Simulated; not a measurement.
# Photoemission of amorphous Ga2O3, part 2 of 7

Wanted: XPS lines and valence band of amorphous Ga2O3, from a random start taken through short hot and cool dynamics.

DFT, LDA, plane-wave PAW, scalar-relativistic; PAW set soft_1.

So far: Set-up; Relaxing the atoms.

## 3. Dynamics at 3000 K

A short run with the thermostat set to 3000 K, starting from rest and too brief to equilibrate, lets the random network rearrange; the cutoff and mesh are cut down, since only a plausible structure is wanted. It starts from the last accepted geometry of the run before, which hadn't met its force target.

input.yaml

```yaml
crystal:
  lattice:
    - [7.0631964472, 0.0, 0.0]
    - [0.0, 7.0631964472, 0.0]
    - [0.0, 0.0, 7.0631964472]
  atoms:
    - { symbol: Ga, position: [0.83865797, 0.73979508, 0.47864745] }
    - { symbol: Ga, position: [0.35870884, 0.16760145, 0.33451795] }
    - { symbol: Ga, position: [1.07031923, 0.61389854, 0.20280351] }
    - { symbol: Ga, position: [0.44580425, 1.008696, 0.9505045] }
    - { symbol: Ga, position: [0.76236079, 0.32453465, 0.39801569] }
    - { symbol: Ga, position: [0.17886845, 0.31705603, 0.72625872] }
    - { symbol: Ga, position: [0.49789455, 0.63495898, 0.27233392] }
    - { symbol: Ga, position: [0.82340751, 0.42966949, 0.95363863] }
    - { symbol: Ga, position: [0.23098961, 0.80729158, 0.58885577] }
    - { symbol: Ga, position: [0.76487395, 0.01311644, 0.16514648] }
    - { symbol: Ga, position: [0.51237992, 0.60647825, 0.76859507] }
    - { symbol: Ga, position: [0.84464039, 0.04881657, 0.70381081] }
    - { symbol: O, position: [0.5901624, 0.7085571, 0.52215467] }
    - { symbol: O, position: [0.24764907, 0.10634718, 0.55963048] }
    - { symbol: O, position: [0.50165673, 0.9775087, 0.2056835] }
    - { symbol: O, position: [0.05694405, 0.53784317, 0.96808648] }
    - { symbol: O, position: [0.19254016, 0.20681373, 0.12710109] }
    - { symbol: O, position: [-0.05825493, 0.5055316, 0.41810942] }
    - { symbol: O, position: [-0.08132295, 0.29143788, 0.74281864] }
    - { symbol: O, position: [0.36015563, 0.82018362, 0.81484085] }
    - { symbol: O, position: [0.30844916, 0.23380802, -0.04397839] }
    - { symbol: O, position: [0.82186515, 0.26045318, 0.15130529] }
    - { symbol: O, position: [0.9040019, 0.81738375, 0.23884215] }
    - { symbol: O, position: [0.26015615, 0.73131606, 0.33124337] }
    - { symbol: O, position: [0.29402552, 0.52505874, 0.64742826] }
    - { symbol: O, position: [0.70117163, -0.00461661, 0.9043659] }
    - { symbol: O, position: [0.74963284, 0.07634235, 0.46594357] }
    - { symbol: O, position: [0.60513452, 0.57548067, 0.01634756] }
    - { symbol: O, position: [0.9822414, 0.83057834, 0.67034211] }
    - { symbol: O, position: [0.50861958, 0.37976843, 0.3566895] }
kpoints:
  mp_grid: { grid: [1, 1, 1] }
scf:
  occupations: { method: fermi_dirac, width: 0.1 }
  n_extra_bands: 21
hamiltonian:
  xc: lda
  pseudopotentials: { kind: paw, paw: { folder: soft_1 }, xc_functional: pbe }
output:
  forces: true
basis:
  ecutwfc: 320
md:
  timestep: 1.5
  n_steps: 495
  ensemble: nvt_langevin
  temperature: 3000
  seed: 0
```

Launch:

```bash
$ dft run input.yaml --threads 8 --pin off --max-ram 23552MiB --backend cpu --events-out ev --progress --plain --runs-dir out
```

Numbers of over 12 decimals in the logs are rounded to 6 here.

The log of the run:

```text
Warning: md: disabling space-group detection — thermal motion breaks the input geometry's symmetry, so no spatial operation reduces the k-mesh or symmetrises the density; time reversal is kept, so that k and −k are solved as one point where they differ and the mesh holds both, and exact exchange and, on two spinor components, a DFT+U term hold to it where the run has them: on two components no moment then forms, and  [...]
[...]
Crystal: 30 atoms, lattice volume = 352.374 Å³
Basis set: ecut = 320 eV, 4625 PW (Γ)
Bands: 153, of which v1, the nominal top of the filled ones, is band 132 counted from 1 (131 counted from 0)
Symmetry: 1 space group operations
k-points: 1
[...]
SCF iter   1: F=—  HF=-54487.974794 eV  |F-HF|=—  |Δ(HF+E_count)|=         —  Δρ=1.15e-1  dr2=3.11e1  ethr=3.10e-3  ⟨swp⟩=6.0  Hψ=520  notcnv=0  defer=2
[...]
SCF iter  14: F=-54477.336037 eV  HF=-54477.336037 eV  |F-HF|=3.38e-9  |Δ(HF+E_count)|=   3.37e-9  Δρ=1.69e-6  dr2=9.49e-9  ethr=1.14e-11  ⟨swp⟩=4.0  Hψ=459  notcnv=0
SCF 1 converged in 14 iterations: F = -54477.336037 eV  dr2 = 9.49e-9
[...]
md step     0: t =     0.00 fs  T =     0.0 K  F+E_penalty+E_count = -54477.33603651 eV  E_kin = 0.000000 eV  (14 SCF iters)
[...]
SCF iter   7: F=-54477.332703 eV  HF=-54477.332703 eV  |F-HF|=8.08e-9  |Δ(HF+E_count)|=   1.09e-9  Δρ=2.35e-6  dr2=2.07e-8  ethr=1.14e-11  ⟨swp⟩=4.0  Hψ=469  notcnv=0
SCF 2 converged in 7 iterations: F = -54477.332703 eV  dr2 = 2.07e-8
md step     1: t =     1.50 fs  T =    93.8 K  F+E_penalty+E_count = -54477.33270280 eV  E_kin = 0.363576 eV  (7 SCF iters)
[...]
SCF iter   8: F=-54477.314899 eV  HF=-54477.314899 eV  |F-HF|=3.94e-9  |Δ(HF+E_count)|=   7.58e-9  Δρ=1.69e-6  dr2=1.04e-8  ethr=1.14e-11  ⟨swp⟩=2.0  Hψ=484  notcnv=0
SCF 3 converged in 8 iterations: F = -54477.314899 eV  dr2 = 1.04e-8
md step     2: t =     3.00 fs  T =   197.2 K  F+E_penalty+E_count = -54477.31489915 eV  E_kin = 0.764705 eV  (8 SCF iters)
[... from here on, the SCF cycles and remarks between the steps are left out ...]
md step     3: t =     4.50 fs  T =   272.9 K  F+E_penalty+E_count = -54477.27252792 eV  E_kin = 1.058276 eV  (8 SCF iters)
md step     4: t =     6.00 fs  T =   314.6 K  F+E_penalty+E_count = -54477.20422015 eV  E_kin = 1.219992 eV  (8 SCF iters)
md step     5: t =     7.50 fs  T =   346.1 K  F+E_penalty+E_count = -54477.11159160 eV  E_kin = 1.342048 eV  (7 SCF iters)
md step     6: t =     9.00 fs  T =   441.7 K  F+E_penalty+E_count = -54477.00061193 eV  E_kin = 1.713011 eV  (7 SCF iters)
md step     7: t =    10.50 fs  T =   497.3 K  F+E_penalty+E_count = -54476.87394073 eV  E_kin = 1.928569 eV  (7 SCF iters)
md step     8: t =    12.00 fs  T =   491.3 K  F+E_penalty+E_count = -54476.73084493 eV  E_kin = 1.905198 eV  (7 SCF iters)
md step     9: t =    13.50 fs  T =   514.0 K  F+E_penalty+E_count = -54476.57900868 eV  E_kin = 1.993160 eV  (7 SCF iters)
md step    10: t =    15.00 fs  T =   665.0 K  F+E_penalty+E_count = -54476.42247921 eV  E_kin = 2.578592 eV  (9 SCF iters)
md step    11: t =    16.50 fs  T =   688.9 K  F+E_penalty+E_count = -54476.25650929 eV  E_kin = 2.671593 eV  (7 SCF iters)
md step    12: t =    18.00 fs  T =   676.4 K  F+E_penalty+E_count = -54476.08599309 eV  E_kin = 2.622800 eV  (7 SCF iters)
md step    13: t =    19.50 fs  T =   758.3 K  F+E_penalty+E_count = -54475.94579923 eV  E_kin = 2.940415 eV  (7 SCF iters)
md step    14: t =    21.00 fs  T =   777.9 K  F+E_penalty+E_count = -54475.86747120 eV  E_kin = 3.016396 eV  (7 SCF iters)
md step    15: t =    22.50 fs  T =   950.8 K  F+E_penalty+E_count = -54475.83795669 eV  E_kin = 3.686849 eV  (7 SCF iters)
md step    16: t =    24.00 fs  T =  1014.8 K  F+E_penalty+E_count = -54475.80360421 eV  E_kin = 3.935339 eV  (7 SCF iters)
md step    17: t =    25.50 fs  T =  1077.0 K  F+E_penalty+E_count = -54475.71209255 eV  E_kin = 4.176301 eV  (7 SCF iters)
md step    18: t =    27.00 fs  T =  1090.3 K  F+E_penalty+E_count = -54475.55628745 eV  E_kin = 4.227806 eV  (7 SCF iters)
md step    19: t =    28.50 fs  T =  1061.4 K  F+E_penalty+E_count = -54475.33401193 eV  E_kin = 4.115824 eV  (7 SCF iters)
md step    20: t =    30.00 fs  T =   996.3 K  F+E_penalty+E_count = -54475.05577726 eV  E_kin = 3.863599 eV  (9 SCF iters)
md step    21: t =    31.50 fs  T =   890.2 K  F+E_penalty+E_count = -54474.75878547 eV  E_kin = 3.452115 eV  (7 SCF iters)
md step    22: t =    33.00 fs  T =   856.2 K  F+E_penalty+E_count = -54474.48505736 eV  E_kin = 3.320184 eV  (7 SCF iters)
md step    23: t =    34.50 fs  T =   911.1 K  F+E_penalty+E_count = -54474.25839784 eV  E_kin = 3.532936 eV  (7 SCF iters)
md step    24: t =    36.00 fs  T =   892.0 K  F+E_penalty+E_count = -54474.08890151 eV  E_kin = 3.458826 eV  (8 SCF iters)
md step    25: t =    37.50 fs  T =   885.0 K  F+E_penalty+E_count = -54473.97029011 eV  E_kin = 3.431888 eV  (7 SCF iters)
md step    26: t =    39.00 fs  T =   829.1 K  F+E_penalty+E_count = -54473.87486481 eV  E_kin = 3.215082 eV  (7 SCF iters)
md step    27: t =    40.50 fs  T =   852.8 K  F+E_penalty+E_count = -54473.81894013 eV  E_kin = 3.306851 eV  (7 SCF iters)
md step    28: t =    42.00 fs  T =   926.5 K  F+E_penalty+E_count = -54473.79243506 eV  E_kin = 3.592752 eV  (7 SCF iters)
md step    29: t =    43.50 fs  T =  1010.5 K  F+E_penalty+E_count = -54473.81540827 eV  E_kin = 3.918347 eV  (8 SCF iters)
md step    30: t =    45.00 fs  T =  1157.6 K  F+E_penalty+E_count = -54473.87476048 eV  E_kin = 4.489086 eV  (9 SCF iters)
md step    31: t =    46.50 fs  T =  1280.3 K  F+E_penalty+E_count = -54473.90323559 eV  E_kin = 4.964589 eV  (7 SCF iters)
md step    32: t =    48.00 fs  T =  1253.0 K  F+E_penalty+E_count = -54473.87792699 eV  E_kin = 4.858980 eV  (7 SCF iters)
md step    33: t =    49.50 fs  T =  1341.2 K  F+E_penalty+E_count = -54473.79499780 eV  E_kin = 5.200839 eV  (8 SCF iters)
md step    34: t =    51.00 fs  T =  1405.5 K  F+E_penalty+E_count = -54473.62429774 eV  E_kin = 5.450153 eV  (7 SCF iters)
md step    35: t =    52.50 fs  T =  1398.1 K  F+E_penalty+E_count = -54473.33885243 eV  E_kin = 5.421546 eV  (7 SCF iters)
md step    36: t =    54.00 fs  T =  1366.7 K  F+E_penalty+E_count = -54473.00224104 eV  E_kin = 5.299838 eV  (7 SCF iters)
md step    37: t =    55.50 fs  T =  1250.3 K  F+E_penalty+E_count = -54472.66505781 eV  E_kin = 4.848267 eV  (7 SCF iters)
md step    38: t =    57.00 fs  T =  1294.0 K  F+E_penalty+E_count = -54472.34049657 eV  E_kin = 5.017730 eV  (8 SCF iters)
md step    39: t =    58.50 fs  T =  1277.3 K  F+E_penalty+E_count = -54472.08688173 eV  E_kin = 4.952945 eV  (7 SCF iters)
[...]
md step    60: t =    90.00 fs  T =  2156.1 K  F+E_penalty+E_count = -54470.20161339 eV  E_kin = 8.361111 eV  (10 SCF iters)
md step    61: t =    91.50 fs  T =  2168.1 K  F+E_penalty+E_count = -54470.54471270 eV  E_kin = 8.407466 eV  (7 SCF iters)
md step    62: t =    93.00 fs  T =  2224.5 K  F+E_penalty+E_count = -54470.83170741 eV  E_kin = 8.626008 eV  (8 SCF iters)
md step    63: t =    94.50 fs  T =  2230.8 K  F+E_penalty+E_count = -54471.07143746 eV  E_kin = 8.650444 eV  (8 SCF iters)
md step    64: t =    96.00 fs  T =  2274.9 K  F+E_penalty+E_count = -54471.24182163 eV  E_kin = 8.821621 eV  (8 SCF iters)
md step    65: t =    97.50 fs  T =  2257.7 K  F+E_penalty+E_count = -54471.26651644 eV  E_kin = 8.754720 eV  (7 SCF iters)
md step    66: t =    99.00 fs  T =  2492.6 K  F+E_penalty+E_count = -54471.09954184 eV  E_kin = 9.665939 eV  (8 SCF iters)
md step    67: t =   100.50 fs  T =  2528.6 K  F+E_penalty+E_count = -54470.73757445 eV  E_kin = 9.805484 eV  (8 SCF iters)
md step    68: t =   102.00 fs  T =  2537.4 K  F+E_penalty+E_count = -54470.26266557 eV  E_kin = 9.839451 eV  (8 SCF iters)
md step    69: t =   103.50 fs  T =  2344.9 K  F+E_penalty+E_count = -54469.79214199 eV  E_kin = 9.093102 eV  (8 SCF iters)
md step    70: t =   105.00 fs  T =  2195.8 K  F+E_penalty+E_count = -54469.39193244 eV  E_kin = 8.514823 eV  (10 SCF iters)
SCF iter   1: F=—  HF=-54469.096993 eV  |F-HF|=—  |Δ(HF+E_count)|=         —  Δρ=1.00e-3  dr2=1.23e-3  ethr=4.89e-6  ⟨swp⟩=5.0  Hψ=408  notcnv=0  defer=9
[...]
SCF iter   8: F=-54469.096625 eV  HF=-54469.096625 eV  |F-HF|=1.34e-8  |Δ(HF+E_count)|=   2.24e-9  Δρ=2.49e-6  dr2=2.07e-8  ethr=1.14e-11  ⟨swp⟩=4.0  Hψ=460  notcnv=0
SCF 72 converged in 8 iterations: F = -54469.096625 eV  dr2 = 2.07e-8
md step    71: t =   106.50 fs  T =  2217.7 K  F+E_penalty+E_count = -54469.09662533 eV  E_kin = 8.599925 eV  (8 SCF iters)
SCF iter   1: F=—  HF=-54468.936683 eV  |F-HF|=—  |Δ(HF+E_count)|=         —  Δρ=1.10e-3  dr2=1.85e-3  ethr=4.65e-6  ⟨swp⟩=4.0  Hψ=426  notcnv=0  defer=9
[...]
SCF iter   3: F=—  HF=-54468.936199 eV  |F-HF|=—  |Δ(HF+E_count)|=   6.33e-5  Δρ=2.
```

Wall time 5.7 min (8 threads of Arm Neoverse V1, shared host); peak memory 0.47 GiB; 37 min of CPU time.

Rows from the run:

| time (fs) | T (K) | potential (meV/atom) |
| --- | --- | --- |
| 0.0 | 0 | 0.0 |
| 49.5 | 1341 | 118.0 |
| 99.0 | 2493 | 207.9 |
| 148.5 | 2311 | 331.6 |
| 198.0 | 2615 | 329.1 |
| 247.5 | 2280 | 337.9 |
| 297.0 | 2348 | 427.3 |
| 346.5 | 3293 | 410.9 |
| 396.0 | 2105 | 363.2 |
| 445.5 | 2681 | 364.6 |
| 495.0 | 2734 | 410.1 |
| 544.5 | 2298 | 419.5 |
| 594.0 | 3415 | 314.4 |
| 643.5 | 2652 | 330.2 |
| 693.0 | 2601 | 409.6 |
| 742.5 | 3063 | 426.0 |

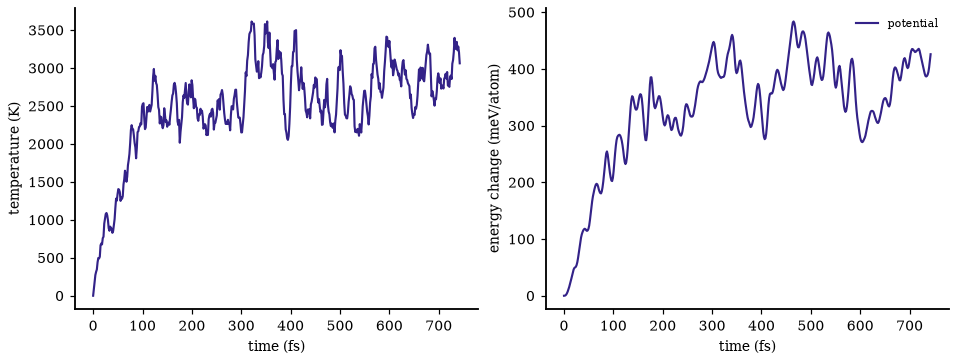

Temperature and energies against time.

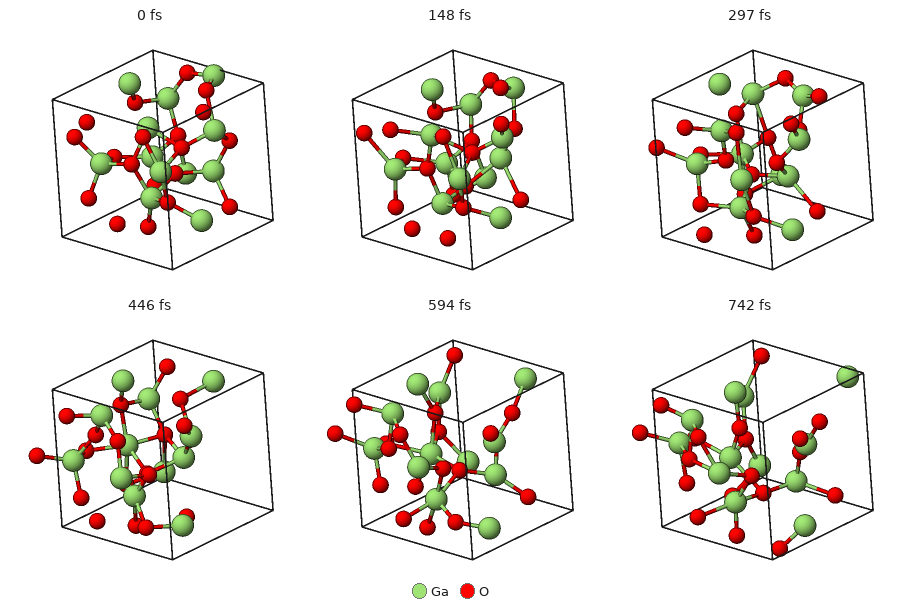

6 frames of the run. Bonds to atoms that aren't drawn are left out.

Mean square displacement at the end: Ga 1.5 Å², O 2.0 Å².

Positions (Å) and forces (eV/Å) at 742.5 fs:

```xyz
30
Lattice="7.063 0.000 0.000 0.000 7.063 0.000 0.000 0.000 7.063" Properties=species:S:1:pos:R:3:forces:R:3 pbc="T T T"
Ga    7.096    5.434    3.727    0.650   -0.827   -0.895
Ga    3.540    1.399    1.158   -4.109    2.810   -1.834
Ga    7.685    4.051    0.530   -1.060    1.009    1.458
Ga    1.428    6.657    6.383    0.221   -0.968    0.043
Ga    5.648    3.558    2.646    1.202   -1.540   -1.474
Ga    1.827    2.347    3.806   -3.105    5.061    2.109
Ga    4.051    5.090    1.289   -1.620    1.201    2.397
Ga    5.188    3.396    6.046   -0.783    2.353   -1.125
Ga    3.186    6.954    3.649    1.578   -2.648    1.832
Ga    6.317    0.910    1.122    1.044   -0.530   -0.237
Ga    5.322    6.310    5.637   -4.157   -5.507   -1.405
Ga    6.931    1.079    4.596   -3.217   -0.159   -0.945
O     5.399    6.615    3.723    2.427   -0.912    0.500
O     2.959    1.588    2.870    1.552   -2.349    0.289
O     4.593    7.156    1.134    1.832   -2.100    0.406
O    -0.355    4.983    5.562   -1.385   -1.006   -0.882
O     1.683    0.747    0.637    0.874    0.790    0.493
O     0.679    3.692    3.189    0.571    0.651   -1.304
O    -2.015    3.413    4.254   -1.551   -0.155    2.254
O     3.998    7.362    5.459   -5.325    2.862   -1.427
O     0.685    2.496   -1.772    1.841   -1.342   -0.380
O     6.284    2.947    0.312    0.731   -1.982    1.483
O     6.846    5.390    1.705   -0.895   -0.208    0.229
O     1.654    4.801   -0.634    1.643    1.205   -0.136
O     2.845    5.130    2.938    2.093    2.649   -1.551
O     6.484    0.090    6.421    5.657    5.336    3.362
O     6.299    1.759    2.790    0.614   -1.327   -0.869
O     4.137    5.070   -0.457    1.931   -0.830   -2.325
O     8.301    6.817    4.457    0.396    0.376   -0.740
O     3.975    3.235    1.109    0.348   -1.914    0.672
```

The pair distribution g(r) has structure finer than the step of the table below, so its rows give means over 0.2 Å, whole bins alone (the curve runs from 0.0309 to 4.91 Å). Peaks (Å: height): O–O 2.38: 1.11, 2.63: 2.59, 2.94: 2.60, 3.24: 1.76, 3.43: 1.46, 3.99: 1.04; O–Ga 1.88: 4.95, 3.86: 1.65, 4.30: 1.48; Ga–Ga 2.63: 1.48, 2.81: 3.19, 3.06: 2.10, 3.31: 2.02, 3.49: 1.94, 3.80: 1.64, 4.17: 1.58.

From the last frames. Pair distribution g(r) against r; means over each step:

| r (Å) | O–O | O–Ga | Ga–Ga |
| --- | --- | --- | --- |
| 1.4 | 0 | 0 | 0 |
| 1.6 | 0 | 0.688 | 0 |
| 1.8 | 0 | 3.43 | 0 |
| 2.0 | 0.0512 | 3.58 | 0 |
| 2.2 | 0.298 | 1.04 | 0 |
| 2.4 | 0.797 | 0.445 | 0.191 |
| 2.6 | 1.81 | 0.558 | 0.747 |
| 2.8 | 1.73 | 0.486 | 1.62 |
| 3.0 | 2.02 | 0.603 | 1.73 |
| 3.2 | 1.38 | 0.832 | 1.25 |
| 3.4 | 0.980 | 0.757 | 1.67 |
| 3.6 | 0.967 | 0.919 | 1.45 |
| 3.8 | 0.678 | 1.01 | 1.22 |
| 4.0 | 0.770 | 1.08 | 0.778 |
| 4.2 | 0.630 | 1.31 | 0.881 |
| 4.4 | 0.538 | 1.28 | 0.656 |
| 4.6 | 0.771 | 1.23 | 0.553 |
| 4.8 | 0.980 | 0.844 | 0.929 |

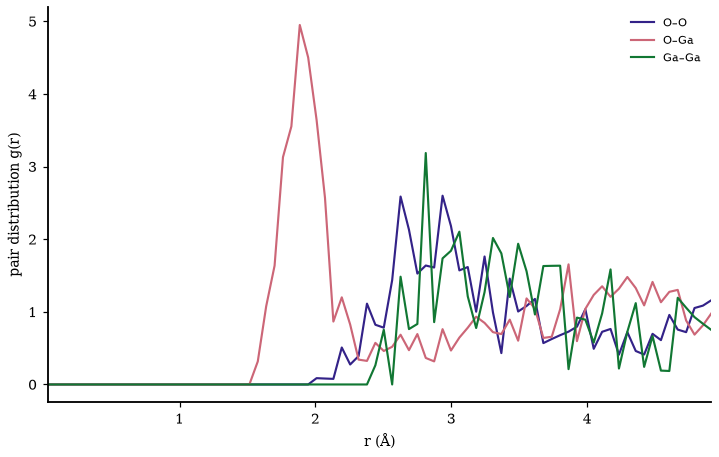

Pair distribution g(r), plotted against r.

Beyond half the shortest lattice vector, 3.5 Å, g(r) counts periodic images.

This step gave:

* free energy: -54464.5555 eV
* energy at zero smearing: -54464.3870 eV
* smearing term TS: 0.3370 eV
* Fermi energy: 7.160 eV
* symmetry operations: 1

(Continued in part 3 of 7.)

[Logs are printed without paths, hosts, clocks, repeated set-up lines and the standing remarks that a program may print on its own settings, such as how far it seeks lower states.]

[Hosts, paths, dates, database ids (printed as entryN), source tags and the programs' standing remarks are cut or masked in the printed files.]

[Maps of the electrostatic potential energy from the program leave out the sawtooth potential of an applied field or a dipole correction, so their vacuum need not be flat; work functions include it.]
